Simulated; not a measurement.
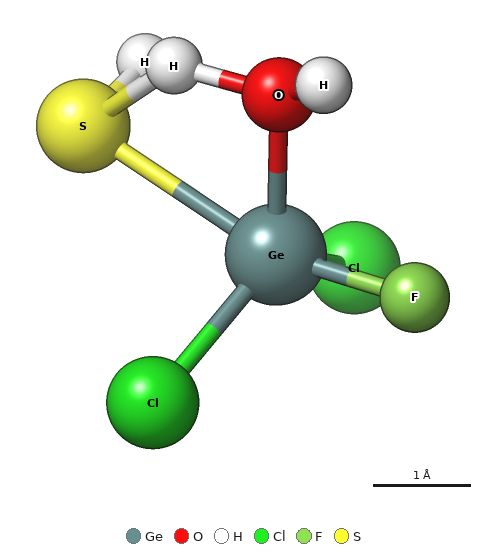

The input geometry (ball-and-stick view, seen at a tilt). Sticks mark near contacts. Bond lengths as drawn: Cl–Ge 2.15 Å, F–Ge 1.75 Å, Ge–O 1.89 Å, Ge–S 2.51 Å, H–O 0.97 to 1.22 Å and H–S 1.35 to 1.63 Å.

## Molecular dynamics, with input and output: GeH₃SCl₂OF (part 1 of 3)

GeH₃SCl₂OF, computed with RKS PBE0-D4/def2-SVP.

It belongs to a series of runs on one base structure; here: dynamics from the highest image of the converged band.

## Input
```yaml
crystal:
  periodic: [false, false, false]
  atoms:
    - { symbol: Ge, position_ang: [0.191783, 0.277225, 0.039154] }
    - { symbol: O, position_ang: [-0.032779, 0.050873, 1.898515] }
    - { symbol: H, position_ang: [-0.775466, -0.463384, 2.2527] }
    - { symbol: Cl, position_ang: [2.000218, -0.412275, -0.888345] }
    - { symbol: Cl, position_ang: [-1.113435, 1.640974, -0.979631] }
    - { symbol: F, position_ang: [-0.762592, -1.167774, -0.200135] }
    - { symbol: S, position_ang: [1.317043, 2.192926, 1.216323] }
    - { symbol: H, position_ang: [2.491014, 1.550625, 1.410561] }
    - { symbol: H, position_ang: [0.478313, 1.137512, 2.126258] }
basis:
  gaussian: { orbitals: def2-SVP }
hamiltonian:
  xc: pbe0
  dispersion: d4
md:
  timestep: 0.5
  n_steps: 200
  ensemble: nve
  temperature: 300.0
  initial_velocities: maxwell_boltzmann
  seed: 4558
```

Launched with:
```bash
dft run input.yaml --threads 4 --pin off --max-ram 5120MiB --backend cpu --events-out ev --progress --plain --runs-dir out
```

## The program's output
```
Engine: dft, aarch64-unknown-linux-gnu
Functional definition: PBE0
  parameter a = 0.25
  parameter kappa = 0.804
  parameter beta = 0.06672455060314922
  exchange = (1 - a)*pbe_x(kappa = kappa, mu = beta*pi^2/3) + a*exact_x
  correlation = pbe_c(beta = beta)
1291 factors; integrals over basis functions are off by at most 3.8e-4 eV
mean field evaluation 1: about -97164.2700 eV, gradient 5.4e1 eV
mean field evaluation 2: about -97156.7928 eV, gradient 8.6e1 eV
mean field evaluation 4: about -97168.9980 eV, gradient 2.9e0 eV
mean field evaluation 8: about -97169.0345 eV, gradient 6.2e-2 eV
mean field evaluation 16: about -97169.0345 eV, gradient 1.3e-5 eV
mean field -97169.03449046 eV, -3570.8961539873 hartree, gradient 1.3e-5 eV, S^2 0.000000; 0 other end points of the search recorded, 0 dependent functions left out
the calculation of the forces begins
reference -97169.03451390 eV, -3570.8961548486 hartree; 51, 51 occupied and 78, 78 virtual orbitals, 1291 factors
md step     0: t =     0.00 fs  T =   300.0 K  F+E_penalty+E_count = -97169.31246035 eV  E_kin = 0.271446 eV  conserved = -97169.04101436 eV  (27 SCF iters)
these checks for a lower state are left out or cut short: starts, cluster_reference, orbital_swaps, neighbouring_geometries, increment
1291 factors; integrals over basis functions are off by at most 3.8e-4 eV
mean field -97169.03410670 eV, -3570.8961398843 hartree, gradient 1.3e-5 eV, S^2 0.000000; 0 other end points of the search recorded, 0 dependent functions left out
the calculation of the forces begins
reference -97169.03413016 eV, -3570.8961407463 hartree; 51, 51 occupied and 78, 78 virtual orbitals, 1291 factors
md step     1: t =     0.50 fs  T =   299.5 K  F+E_penalty+E_count = -97169.31199474 eV  E_kin = 0.270988 eV  conserved = -97169.04100674 eV  (31 SCF iters)
[... from here on the SCF iterations and repeated set-up lines of each step are left out, up to the last step ...]
md step     2: t =     1.00 fs  T =   297.6 K  F+E_penalty+E_count = -97169.31029512 eV  E_kin = 0.269299 eV  conserved = -97169.04099638 eV  (31 SCF iters)
md step     3: t =     1.50 fs  T =   294.6 K  F+E_penalty+E_count = -97169.30750750 eV  E_kin = 0.266522 eV  conserved = -97169.04098545 eV  (32 SCF iters)
md step     4: t =     2.00 fs  T =   290.5 K  F+E_penalty+E_count = -97169.30379519 eV  E_kin = 0.262820 eV  conserved = -97169.04097526 eV  (32 SCF iters)
md step     5: t =     2.50 fs  T =   285.5 K  F+E_penalty+E_count = -97169.29931714 eV  E_kin = 0.258351 eV  conserved = -97169.04096607 eV  (32 SCF iters)
md step     6: t =     3.00 fs  T =   279.9 K  F+E_penalty+E_count = -97169.29422254 eV  E_kin = 0.253265 eV  conserved = -97169.04095739 eV  (31 SCF iters)
md step     7: t =     3.50 fs  T =   273.8 K  F+E_penalty+E_count = -97169.28865882 eV  E_kin = 0.247711 eV  conserved = -97169.04094822 eV  (32 SCF iters)
md step     8: t =     4.00 fs  T =   267.3 K  F+E_penalty+E_count = -97169.28278533 eV  E_kin = 0.241847 eV  conserved = -97169.04093788 eV  (32 SCF iters)
md step     9: t =     4.50 fs  T =   260.7 K  F+E_penalty+E_count = -97169.27678115 eV  E_kin = 0.235855 eV  conserved = -97169.04092655 eV  (31 SCF iters)
md step    10: t =     5.00 fs  T =   254.1 K  F+E_penalty+E_count = -97169.27084040 eV  E_kin = 0.229925 eV  conserved = -97169.04091532 eV  (31 SCF iters)
md step    11: t =     5.50 fs  T =   247.8 K  F+E_penalty+E_count = -97169.26515441 eV  E_kin = 0.224249 eV  conserved = -97169.04090567 eV  (32 SCF iters)
md step    12: t =     6.00 fs  T =   242.0 K  F+E_penalty+E_count = -97169.25988725 eV  E_kin = 0.218988 eV  conserved = -97169.04089882 eV  (26 SCF iters)
md step    13: t =     6.50 fs  T =   236.8 K  F+E_penalty+E_count = -97169.25515421 eV  E_kin = 0.214259 eV  conserved = -97169.04089541 eV  (25 SCF iters)
md step    14: t =     7.00 fs  T =   232.2 K  F+E_penalty+E_count = -97169.25101125 eV  E_kin = 0.210116 eV  conserved = -97169.04089563 eV  (25 SCF iters)
md step    15: t =     7.50 fs  T =   228.3 K  F+E_penalty+E_count = -97169.24745814 eV  E_kin = 0.206560 eV  conserved = -97169.04089812 eV  (26 SCF iters)
md step    16: t =     8.00 fs  T =   225.0 K  F+E_penalty+E_count = -97169.24445748 eV  E_kin = 0.203556 eV  conserved = -97169.04090120 eV  (25 SCF iters)
md step    17: t =     8.50 fs  T =   222.2 K  F+E_penalty+E_count = -97169.24196072 eV  E_kin = 0.201058 eV  conserved = -97169.04090317 eV  (32 SCF iters)
md step    18: t =     9.00 fs  T =   220.0 K  F+E_penalty+E_count = -97169.23993484 eV  E_kin = 0.199032 eV  conserved = -97169.04090278 eV  (28 SCF iters)
md step    19: t =     9.50 fs  T =   218.3 K  F+E_penalty+E_count = -97169.23838336 eV  E_kin = 0.197484 eV  conserved = -97169.04089926 eV  (32 SCF iters)
md step    20: t =    10.00 fs  T =   217.1 K  F+E_penalty+E_count = -97169.23735984 eV  E_kin = 0.196468 eV  conserved = -97169.04089222 eV  (32 SCF iters)
md step    21: t =    10.50 fs  T =   216.7 K  F+E_penalty+E_count = -97169.23697585 eV  E_kin = 0.196095 eV  conserved = -97169.04088134 eV  (32 SCF iters)
md step    22: t =    11.00 fs  T =   217.2 K  F+E_penalty+E_count = -97169.23740732 eV  E_kin = 0.196541 eV  conserved = -97169.04086651 eV  (32 SCF iters)
md step    23: t =    11.50 fs  T =   218.9 K  F+E_penalty+E_count = -97169.23889876 eV  E_kin = 0.198051 eV  conserved = -97169.04084780 eV  (31 SCF iters)
md step    24: t =    12.00 fs  T =   222.1 K  F+E_penalty+E_count = -97169.24176146 eV  E_kin = 0.200935 eV  conserved = -97169.04082673 eV  (32 SCF iters)
md step    25: t =    12.50 fs  T =   227.2 K  F+E_penalty+E_count = -97169.24635220 eV  E_kin = 0.205545 eV  conserved = -97169.04080694 eV  (32 SCF iters)
md step    26: t =    13.00 fs  T =   234.5 K  F+E_penalty+E_count = -97169.25301952 eV  E_kin = 0.212224 eV  conserved = -97169.04079505 eV  (31 SCF iters)
md step    27: t =    13.50 fs  T =   244.5 K  F+E_penalty+E_count = -97169.26200583 eV  E_kin = 0.221205 eV  conserved = -97169.04080117 eV  (32 SCF iters)
md step    28: t =    14.00 fs  T =   256.9 K  F+E_penalty+E_count = -97169.27330080 eV  E_kin = 0.232463 eV  conserved = -97169.04083780 eV  (32 SCF iters)
md step    29: t =    14.50 fs  T =   271.4 K  F+E_penalty+E_count = -97169.28645860 eV  E_kin = 0.245540 eV  conserved = -97169.04091833 eV  (32 SCF iters)
md step    30: t =    15.00 fs  T =   286.6 K  F+E_penalty+E_count = -97169.30041232 eV  E_kin = 0.259360 eV  conserved = -97169.04105267 eV  (31 SCF iters)
md step    31: t =    15.50 fs  T =   300.7 K  F+E_penalty+E_count = -97169.31336064 eV  E_kin = 0.272124 eV  conserved = -97169.04123666 eV  (30 SCF iters)
md step    32: t =    16.00 fs  T =   311.0 K  F+E_penalty+E_count = -97169.32286585 eV  E_kin = 0.281425 eV  conserved = -97169.04144074 eV  (30 SCF iters)
md step    33: t =    16.50 fs  T =   314.7 K  F+E_penalty+E_count = -97169.32633513 eV  E_kin = 0.284735 eV  conserved = -97169.04160046 eV  (30 SCF iters)
md step    34: t =    17.00 fs  T =   309.9 K  F+E_penalty+E_count = -97169.32199561 eV  E_kin = 0.280369 eV  conserved = -97169.04162654 eV  (30 SCF iters)
md step    35: t =    17.50 fs  T =   297.0 K  F+E_penalty+E_count = -97169.31016745 eV  E_kin = 0.268714 eV  conserved = -97169.04145325 eV  (30 SCF iters)
md step    36: t =    18.00 fs  T =   279.6 K  F+E_penalty+E_count = -97169.29410257 eV  E_kin = 0.252989 eV  conserved = -97169.04111344 eV  (28 SCF iters)
md step    37: t =    18.50 fs  T =   263.7 K  F+E_penalty+E_count = -97169.27933473 eV  E_kin = 0.238561 eV  conserved = -97169.04077393 eV  (31 SCF iters)
md step    38: t =    19.00 fs  T =   254.7 K  F+E_penalty+E_count = -97169.27114721 eV  E_kin = 0.230499 eV  conserved = -97169.04064810 eV  (32 SCF iters)
md step    39: t =    19.50 fs  T =   254.9 K  F+E_penalty+E_count = -97169.27148201 eV  E_kin = 0.230659 eV  conserved = -97169.04082270 eV  (32 SCF iters)
md step    40: t =    20.00 fs  T =   261.4 K  F+E_penalty+E_count = -97169.27771792 eV  E_kin = 0.236539 eV  conserved = -97169.04117858 eV  (32 SCF iters)
md step    41: t =    20.50 fs  T =   268.5 K  F+E_penalty+E_count = -97169.28443962 eV  E_kin = 0.242950 eV  conserved = -97169.04148975 eV  (32 SCF iters)
md step    42: t =    21.00 fs  T =   271.0 K  F+E_penalty+E_count = -97169.28676625 eV  E_kin = 0.245168 eV  conserved = -97169.04159845 eV  (32 SCF iters)
md step    43: t =    21.50 fs  T =   266.7 K  F+E_penalty+E_count = -97169.28278814 eV  E_kin = 0.241301 eV  conserved = -97169.04148704 eV  (32 SCF iters)
md step    44: t =    22.00 fs  T =   257.2 K  F+E_penalty+E_count = -97169.27396947 eV  E_kin = 0.232733 eV  conserved = -97169.04123655 eV  (32 SCF iters)
md step    45: t =    22.50 fs  T =   246.5 K  F+E_penalty+E_count = -97169.26401960 eV  E_kin = 0.223068 eV  conserved = -97169.04095124 eV  (32 SCF iters)
md step    46: t =    23.00 fs  T =   239.4 K  F+E_penalty+E_count = -97169.25730526 eV  E_kin = 0.216590 eV  conserved = -97169.04071492 eV  (32 SCF iters)
md step    47: t =    23.50 fs  T =   239.8 K  F+E_penalty+E_count = -97169.25751772 eV  E_kin = 0.216940 eV  conserved = -97169.04057742 eV  (25 SCF iters)
md step    48: t =    24.00 fs  T =   250.1 K  F+E_penalty+E_count = -97169.26682288 eV  E_kin = 0.226259 eV  conserved = -97169.04056424 eV  (25 SCF iters)
md step    49: t =    24.50 fs  T =   270.5 K  F+E_penalty+E_count = -97169.28542238 eV  E_kin = 0.244740 eV  conserved = -97169.04068223 eV  (26 SCF iters)
md step    50: t =    25.00 fs  T =   299.0 K  F+E_penalty+E_count = -97169.31142954 eV  E_kin = 0.270506 eV  conserved = -97169.04092311 eV  (32 SCF iters)
md step    51: t =    25.50 fs  T =   331.3 K  F+E_penalty+E_count = -97169.34102992 eV  E_kin = 0.299774 eV  conserved = -97169.04125635 eV  (32 SCF iters)
md step    52: t =    26.00 fs  T =   361.8 K  F+E_penalty+E_count = -97169.36902195 eV  E_kin = 0.327405 eV  conserved = -97169.04161716 eV  (32 SCF iters)
md step    53: t =    26.50 fs  T =   384.6 K  F+E_penalty+E_count = -97169.38989743 eV  E_kin = 0.347998 eV  conserved = -97169.04189942 eV  (32 SCF iters)
md step    54: t =    27.00 fs  T =   395.2 K  F+E_penalty+E_count = -97169.39952020 eV  E_kin = 0.357545 eV  conserved = -97169.04197525 eV  (32 SCF iters)
md step    55: t =    27.50 fs  T =   392.7 K  F+E_penalty+E_count = -97169.39704124 eV  E_kin = 0.355280 eV  conserved = -97169.04176121 eV  (28 SCF iters)
md step    56: t =    28.00 fs  T =   381.0 K  F+E_penalty+E_count = -97169.38601788 eV  E_kin = 0.344703 eV  conserved = -97169.04131520 eV  (32 SCF iters)
md step    57: t =    28.50 fs  T =   367.5 K  F+E_penalty+E_count = -97169.37338386 eV  E_kin = 0.332517 eV  conserved = -97169.04086656 eV  (32 SCF iters)
md step    58: t =    29.00 fs  T =   359.5 K  F+E_penalty+E_count = -97169.36596309 eV  E_kin = 0.325277 eV  conserved = -97169.04068650 eV  (32 SCF iters)
md step    59: t =    29.50 fs  T =   359.9 K  F+E_penalty+E_count = -97169.36648341 eV  E_kin = 0.325614 eV  conserved = -97169.04086895 eV  (32 SCF iters)
md step    60: t =    30.00 fs  T =   365.8 K  F+E_penalty+E_count = -97169.37219713 eV  E_kin = 0.330945 eV  conserved = -97169.04125206 eV  (32 SCF iters)
md step    61: t =    30.50 fs  T =   370.9 K  F+E_penalty+E_count = -97169.37720886 eV  E_kin = 0.335637 eV  conserved = -97169.04157205 eV  (32 SCF iters)
md step    62: t =    31.00 fs  T =   369.9 K  F+E_penalty+E_count = -97169.37637874 eV  E_kin = 0.334713 eV  conserved = -97169.04166601 eV  (32 SCF iters)
md step    63: t =    31.50 fs  T =   360.7 K  F+E_penalty+E_count = -97169.36788525 eV  E_kin = 0.326352 eV  conserved = -97169.04153289 eV  (32 SCF iters)
md step    64: t =    32.00 fs  T =   345.0 K  F+E_penalty+E_count = -97169.35342117 eV  E_kin = 0.312154 eV  conserved = -97169.04126766 eV  (32 SCF iters)
md step    65: t =    32.50 fs  T =   327.0 K  F+E_penalty+E_count = -97169.33687230 eV  E_kin = 0.295899 eV  conserved = -97169.04097377 eV  (32 SCF iters)
md step    66: t =    33.00 fs  T =   311.7 K  F+E_penalty+E_count = -97169.32272828 eV  E_kin = 0.282004 eV  conserved = -97169.04072419 eV  (32 SCF iters)
md step    67: t =    33.50 fs  T =   303.2 K  F+E_penalty+E_count = -97169.31489471 eV  E_kin = 0.274337 eV  conserved = -97169.04055796 eV  (26 SCF iters)
md step    68: t =    34.00 fs  T =   304.5 K  F+E_penalty+E_count = -97169.31600470 eV  E_kin = 0.275510 eV  conserved = -97169.04049465 eV  (26 SCF iters)
md step    69: t =    34.50 fs  T =   316.7 K  F+E_penalty+E_count = -97169.32705980 eV  E_kin = 0.286514 eV  conserved = -97169.04054542 eV  (26 SCF iters)
md step    70: t =    35.00 fs  T =   338.8 K  F+E_penalty+E_count = -97169.34724013 eV  E_kin = 0.306524 eV  conserved = -97169.04071581 eV  (32 SCF iters)
md step    71: t =    35.50 fs  T =   367.9 K  F+E_penalty+E_count = -97169.37385306 eV  E_kin = 0.332857 eV  conserved = -97169.04099622 eV  (32 SCF iters)
md step    72: t =    36.00 fs  T =   399.2 K  F+E_penalty+E_count = -97169.40256681 eV  E_kin = 0.361227 eV  conserved = -97169.04134026 eV  (32 SCF iters)
md step    73: t =    36.50 fs  T =   427.2 K  F+E_penalty+E_count = -97169.42822625 eV  E_kin = 0.386581 eV  conserved = -97169.04164488 eV  (32 SCF iters)
md step    74: t =    37.00 fs  T =   447.3 K  F+E_penalty+E_count = -97169.44649809 eV  E_kin = 0.404738 eV  conserved = -97169.04175965 eV  (28 SCF iters)
md step    75: t =    37.50 fs  T =   458.1 K  F+E_penalty+E_count = -97169.45610479 eV  E_kin = 0.414538 eV  conserved = -97169.04156702 eV  (32 SCF iters)
md step    76: t =    38.00 fs  T =   463.4 K  F+E_penalty+E_count = -97169.46040099 eV  E_kin = 0.419282 eV  conserved = -97169.04111913 eV  (32 SCF iters)
md step    77: t =    38.50 fs  T =   470.4 K  F+E_penalty+E_count = -97169.46635058 eV  E_kin = 0.425648 eV  conserved = -97169.04070257 eV  (32 SCF iters)
md step    78: t =    39.00 fs  T =   485.8 K  F+E_penalty+E_count = -97169.48020031 eV  E_kin = 0.439536 eV  conserved = -97169.04066408 eV  (32 SCF iters, 3 dispersion substeps)
md step    79: t =    39.50 fs  T =   509.9 K  F+E_penalty+E_count = -97169.50249909 eV  E_kin = 0.461411 eV  conserved = -97169.04108782 eV  (32 SCF iters, 3 dispersion substeps)
md step    80: t =    40.00 fs  T =   536.3 K  F+E_penalty+E_count = -97169.52694939 eV  E_kin = 0.485253 eV  conserved = -97169.04169682 eV  (32 SCF iters, 3 dispersion substeps)
md step    81: t =    40.50 fs  T =   555.2 K  F+E_penalty+E_count = -97169.54442249 eV  E_kin = 0.502314 eV  conserved = -97169.04210875 eV  (32 SCF iters, 3 dispersion substeps)
md step    82: t =    41.00 fs  T =   559.7 K  F+E_penalty+E_count = -97169.54858890 eV  E_kin = 0.506456 eV  conserved = -97169.04213262 eV  (32 SCF iters, 3 dispersion substeps)
md step    83: t =    41.50 fs  T =   549.4 K  F+E_penalty+E_count = -97169.53892080 eV  E_kin = 0.497099 eV  conserved = -97169.04182202 eV  (32 SCF iters, 3 dispersion substeps)
md step    84: t =    42.00 fs  T =   529.1 K  F+E_penalty+E_count = -97169.52008191 eV  E_kin = 0.478731 eV  conserved = -97169.04135107 eV  (32 SCF iters, 3 dispersion substeps)
md step    85: t =    42.50 fs  T =   506.7 K  F+E_penalty+E_count = -97169.49936485 eV  E_kin = 0.458474 eV  conserved = -97169.04089085 eV  (32 SCF iters, 3 dispersion substeps)
md step    86: t =    43.00 fs  T =   490.1 K  F+E_penalty+E_count = -97169.48401807 eV  E_kin = 0.443459 eV  conserved = -97169.04055943 eV  (32 SCF iters, 3 dispersion substeps)
md step    87: t =    43.50 fs  T =   485.1 K  F+E_penalty+E_count = -97169.47930962 eV  E_kin = 0.438886 eV  conserved = -97169.04042345 eV  (32 SCF iters, 3 dispersion substeps)
md step    88: t =    44.00 fs  T =   493.9 K  F+E_penalty+E_count = -97169.48739979 eV  E_kin = 0.446887 eV  conserved = -97169.04051230 eV  (32 SCF iters, 3 dispersion substeps)
md step    89: t =    44.50 fs  T =   515.1 K  F+E_penalty+E_count = -97169.50687625 eV  E_kin = 0.466060 eV  conserved = -97169.04081661 eV  (32 SCF iters, 3 dispersion substeps)
md step    90: t =    45.00 fs  T =   543.4 K  F+E_penalty+E_count = -97169.53296798 eV  E_kin = 0.491695 eV  conserved = -97169.04127306 eV  (32 SCF iters, 3 dispersion substeps)
md step    91: t =    45.50 fs  T =   571.3 K  F+E_penalty+E_count = -97169.55868304 eV  E_kin = 0.516945 eV  conserved = -97169.04173768 eV  (32 SCF iters, 3 dispersion substeps)
md step    92: t =    46.00 fs  T =   591.5 K  F+E_penalty+E_count = -97169.57718987 eV  E_kin = 0.535202 eV  conserved = -97169.04198793 eV  (29 SCF iters, 3 dispersion substeps)
md step    93: t =    46.50 fs  T =   600.6 K  F+E_penalty+E_count = -97169.58525322 eV  E_kin = 0.543438 eV  conserved = -97169.04181498 eV  (32 SCF iters, 3 dispersion substeps)
md step    94: t =    47.00 fs  T =   602.3 K  F+E_penalty+E_count = -97169.58619150 eV  E_kin = 0.544969 eV  conserved = -97169.04122219 eV  (32 SCF iters, 3 dispersion substeps)
md step    95: t =    47.50 fs  T =   606.6 K  F+E_penalty+E_count = -97169.58944161 eV  E_kin = 0.548869 eV  conserved = -97169.04057229 eV  (32 SCF iters, 3 dispersion substeps)
md step    96: t =    48.00 fs  T =   623.9 K  F+E_penalty+E_count = -97169.60489572 eV  E_kin = 0.564497 eV  conserved = -97169.04039889 eV  (32 SCF iters, 3 dispersion substeps)
md step    97: t =    48.50 fs  T =   656.7 K  F+E_penalty+E_count = -97169.63507252 eV  E_kin = 0.594163 eV  conserved = -97169.04090988 eV  (32 SCF iters, 3 dispersion substeps)
md step    98: t =    49.00 fs  T =   696.7 K  F+E_penalty+E_count = -97169.67215388 eV  E_kin = 0.630400 eV  conserved = -97169.04175413 eV  (30 SCF iters, 3 dispersion substeps)
md step    99: t =    49.50 fs  T =   730.2 K  F+E_penalty+E_count = -97169.70308216 eV  E_kin = 0.660708 eV  conserved = -97169.04237407 eV  (30 SCF iters, 3 dispersion substeps)
md step   100: t =    50.00 fs  T =   746.4 K  F+E_penalty+E_count = -97169.71783697 eV  E_kin = 0.675358 eV  conserved = -97169.04247906 eV  (30 SCF iters, 3 dispersion substeps)
md step   101: t =    50.50 fs  T =   742.6 K  F+E_penalty+E_count = -97169.71409403 eV  E_kin = 0.671952 eV  conserved = -97169.04214193 eV  (30 SCF iters, 3 dispersion substeps)
md step   102: t =    51.00 fs  T =   723.8 K  F+E_penalty+E_count = -97169.69649597 eV  E_kin = 0.654891 eV  conserved = -97169.04160502 eV  (30 SCF iters, 3 dispersion substeps)
md step   103: t =    51.50 fs  T =   698.5 K  F+E_penalty+E_count = -97169.67310675 eV  E_kin = 0.632014 eV  conserved = -97169.04109321 eV  (32 SCF iters, 3 dispersion substeps)
md step   104: t =    52.00 fs  T =   675.4 K  F+E_penalty+E_count = -97169.65187603 eV  E_kin = 0.611131 eV  conserved = -97169.04074498 eV  (32 SCF iters, 3 dispersion substeps)
md step   105: t =    52.50 fs  T =   660.6 K  F+E_penalty+E_count = -97169.63830834 eV  E_kin = 0.597683 eV  conserved = -97169.04062576 eV  (32 SCF iters, 3 dispersion substeps)
md step   106: t =    53.00 fs  T =   656.0 K  F+E_penalty+E_count = -97169.63430613 eV  E_kin = 0.593553 eV  conserved = -97169.04075348 eV  (32 SCF iters, 3 dispersion substeps)
md step   107: t =    53.50 fs  T =   659.5 K  F+E_penalty+E_count = -97169.63786856 eV  E_kin = 0.596768 eV  conserved = -97169.04110053 eV  (32 SCF iters, 3 dispersion substeps)
md step   108: t =    54.00 fs  T =   665.3 K  F+E_penalty+E_count = -97169.64359405 eV  E_kin = 0.602017 eV  conserved = -97169.04157738 eV  (32 SCF iters, 3 dispersion substeps)
```

The PBE0-D4/def2-SVP dynamics run behind this (9 atoms in its input) took 9 min (wall time) on 4 threads of Arm Neoverse V1, with a peak memory of 0.35 GiB. The host was shared, and the program was a development build.
